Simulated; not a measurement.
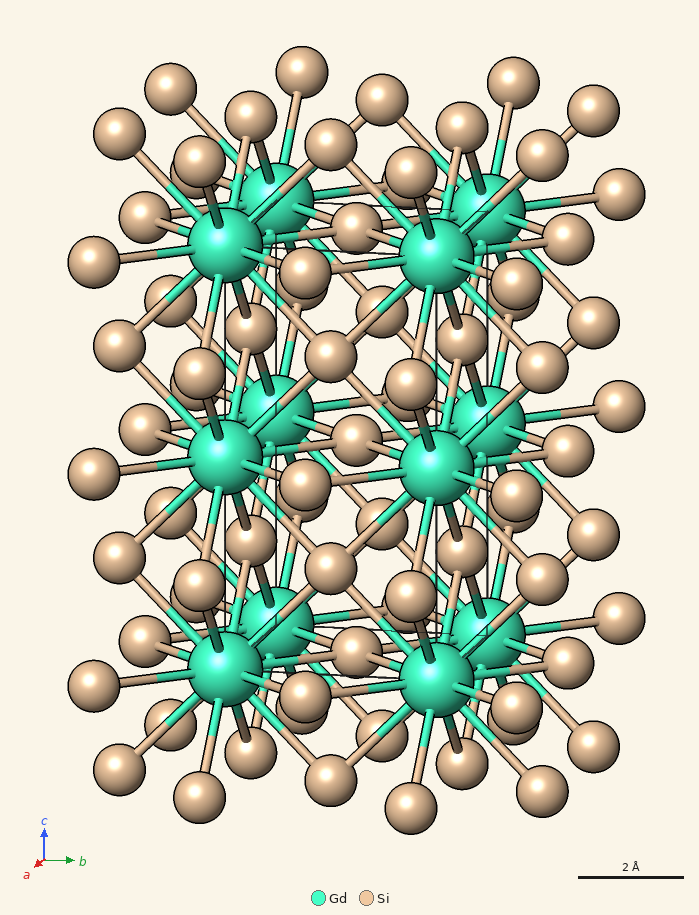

The figure gives a ball-and-stick picture of the atoms, viewed slightly off an axis. The box is the unit cell; atoms on or close to its faces, edges and corners are drawn wherever they repeat. Atoms just outside the outline that bond to atoms inside are added.

GdSi3, a = 4.168 Å, b = 4.168 Å, c = 8.312 Å, α = 90.00°, β = 90.00°, γ = 90.00°. Strictly the space group is P4/mmm (No. 123, within 0.01 Å). It is a distorted form of a primitive cubic structure, space group Pm-3m (No. 221) within 0.25 Å: Cu₃Au (L1₂) type. Its origin is a structure type filled with these elements by a generator (whether the compound takes this form wasn't checked). Earlier steps of the study may have refined or changed the cell and positions. The program was used for an electronic-structure calculation on it.

This one geometry was computed with an electronic-structure code (DFT, plane waves, PAW) at four levels of theory: PBE+U (U_eff = 7.00 eV on Gd f), PBE+U (U_eff = 6.00 eV on Gd f), PBE+U (U_eff = 5.00 eV on Gd f) and PBE+U (U_eff = 3.00 eV on Gd f).

Q: How does the band gap change with the level of theory?

A: All levels give a metal.

Q: Collect the results in a table.

A:
| level | cutoff (eV) | k-mesh of the run's cell | gap (eV) | pressure (GPa) | absolute moment (μB/atom) |
| --- | --- | --- | --- | --- | --- |
| PBE+U (U_eff = 7.00 eV on Gd f) | 420 | 8×8×4 | metal | 0.1 | 1.82 |
| PBE+U (U_eff = 6.00 eV on Gd f) | 420 | 8×8×4 | metal | 0.0 | 1.82 |
| PBE+U (U_eff = 5.00 eV on Gd f) | 420 | 8×8×4 | metal | -0.2 | 1.82 |
| PBE+U (U_eff = 3.00 eV on Gd f) | 420 | 8×8×4 | metal | -0.5 | 1.81 |

Gaps are taken on the k-mesh, the band path or extra points of each run.

Time and hardware: 4 timed runs behind this (inputs of 8 atoms) took 25 s to 2.3 min of wall time each, on 2 threads of Arm Neoverse V2. Launch command: `dft run input.yaml --threads 2 --pin off --max-ram 2662MiB --backend cpu --events-out ev --progress --plain --runs-dir out`. The hosts were shared, so the times are rough. The program was a development build.
